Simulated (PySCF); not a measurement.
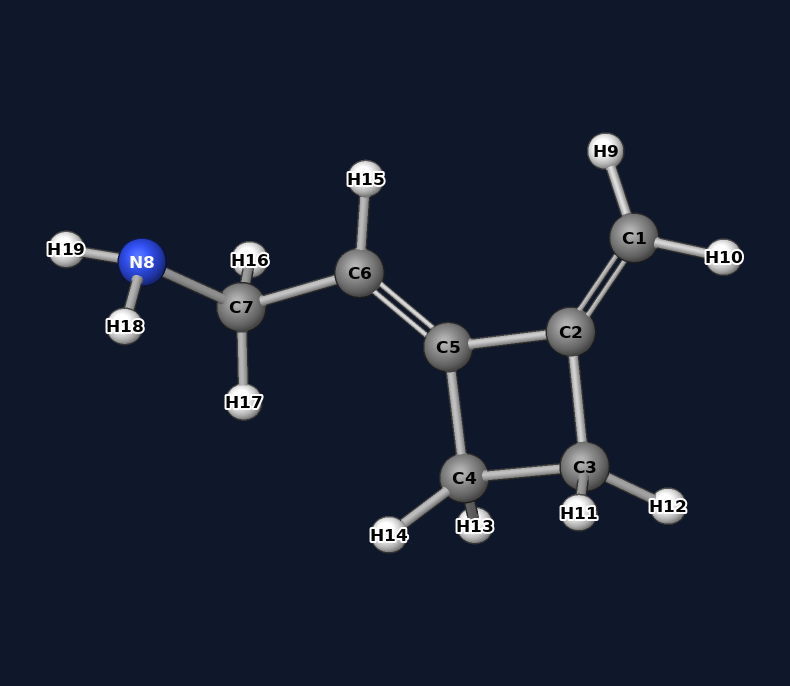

The questions are on isotropic NMR shieldings of the H atoms. Geometry: a frame of a GFN2-xTB molecular-dynamics simulation, not a minimum. Properties computed with GIAO PBE0/pcSseg-1 NMR shielding, non-relativistic, gas phase (PySCF 2.14.0).

Give the isotropic NMR shieldings of the H atoms atom by atom.

| atom | σ (ppm) |
| --- | --- |
| H9 | 26.30 |
| H10 | 26.29 |
| H11 | 28.31 |
| H12 | 28.96 |
| H13 | 28.21 |
| H14 | 28.08 |
| H15 | 25.76 |
| H16 | 28.62 |
| H17 | 28.74 |
| H18 | 31.56 |
| H19 | 30.40 |

Cost: the PBE0/pcSseg-1 NMR shielding run behind this (19 atoms in its input) took 63 s of wall time on one thread (processor not recorded).
